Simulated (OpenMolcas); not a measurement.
```
&GATEWAY
Basis set
Cu.ANO-RCC-VDZP.
Cu1 0.0 0.0 0.0 Angstrom
End of basis
Basis set
F.ANO-RCC-VDZP.
L1 1.897000 0.000000 0.000000 Angstrom
L2 0.000000 1.897000 0.000000 Angstrom
L3 0.000000 0.000000 1.897000 Angstrom
End of basis
Basis set
Li.EMB-AIMP.Seijo.0s.0s.ECP.LiF.
PseudoCharge
* 67 symmetry-unique lattice sites within 7.6 angstrom
End of basis
Basis set
F.EMB-AIMP.Seijo.0s.0s.ECP.LiF.
PseudoCharge
* 55 symmetry-unique lattice sites within 7.6 angstrom
End of basis
Symmetry
XYZ
AngMom=0.0 0.0 0.0
AMFI
RICD
XField
973 Angstrom 0
* Evjen-weighted lattice charges
&SEWARD
&RASSCF
FileOrb=start.orb
Symmetry=1
Spin=2
nActEl=9 0 0
Inactive=18 21
Ras2=5 0
CIRoot=5 5 1
SDav=5
CIMx=300
Iter=150 100
PrWF=0.3
OrbListing=Nothing
MaxOrb=0
LevShft=1.0
>>> COPY $Project.JobIph JOB001
&RASSI
NrOfJobIphs=1 5
1 2 3 4 5
IphNames
JOB001
EJob
SpinOrbit
DIPRint=1.0
SOCoupling=1000.0
Subsets=2
Property=9
'ANGMOM' 1 'ANGMOM' 2 'ANGMOM' 3 'MLTPL  1' 1 'MLTPL  1' 2 'MLTPL  1' 3
'AMFI' 1 'AMFI' 2 'AMFI' 3
SOProperty=3
'ANGMOM' 1 'ANGMOM' 2 'ANGMOM' 3
>>> COPY JOB001 $Project.JobIph
&CASPT2
Multistate=5 1 2 3 4 5
NoMult
Frozen=5 6
IPEA=0.25
Imaginary=0.1
MaxIter=60
WThr=0.0 0.3 0.05
PrWF=0.5
NoMix
```

Launched with:
```bash
OMP_NUM_THREADS=1 MOLCAS_MEM=2457 MOLCAS_PROJECT=a pymolcas a.inp > a.log  # once for each step of the input, in one work folder
```

The CASPT2 energies were then put on the diagonal of the RASSI spin-orbit matrix.

Computed with OpenMolcas: state-averaged SS-CASPT2, IPEA shift 0.25, imaginary shift 0.1 hartree, closed shells 3s 3p correlated, active space 9 electrons in the shell 3d, basis ANO-RCC-VDZP on all atoms, DKH2 scalar Hamiltonian, spin-orbit coupling by RASSI with atomic mean-field integrals. Powder susceptibility by Van Vleck's formula.

Cu²⁺ (3d⁹) as a dopant in LiF, a cluster with its 6 nearest F⁻ at 1.897 Å (octahedron) embedded in model potentials and point charges; the geometry was set, not optimised. The cluster and the levels that result:

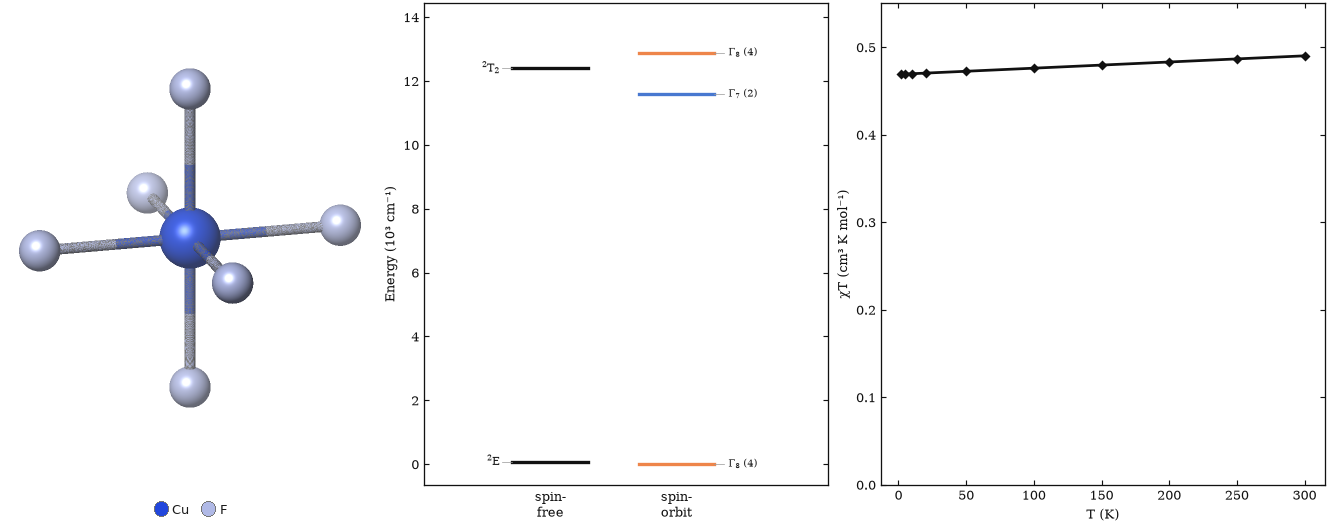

Labels give the representation in O, Td, D4 or D3 as the site allows (double group for half-integer spin) where it could be assigned and, in brackets, the degeneracy; spin-free states, where drawn, share the zero of the spin-orbit levels.

The ground level is Γ₈, 4-fold degenerate, 100 % from states of spin multiplicity 2. The next level lies at 11,600 cm⁻¹ (Γ₇). The lowest spin-free state is ²E, from the free-ion D term; of the same spin there follows at 12,300 cm⁻¹ (²T₂) above it. A ligand-field fit to the spin-free states gives |10Dq| = 12,300 cm⁻¹. χT is 0.469 cm³ K mol⁻¹ at 2 K and 0.490 at 300 K, an effective moment of 1.98 μB.

Known limits: orbital doublet at a regular site, Jahn-Teller distortion not allowed for; single d shell for a late 3d ion, CASPT2 field may be too large; the geometry is set by hand, with no relaxation and no charge compensation.

Time and hardware: the OpenMolcas run behind this (19 atoms in its input) took 7.3 s of wall time on one thread of Arm Neoverse V2. The host was shared with other jobs, which can slow a run.
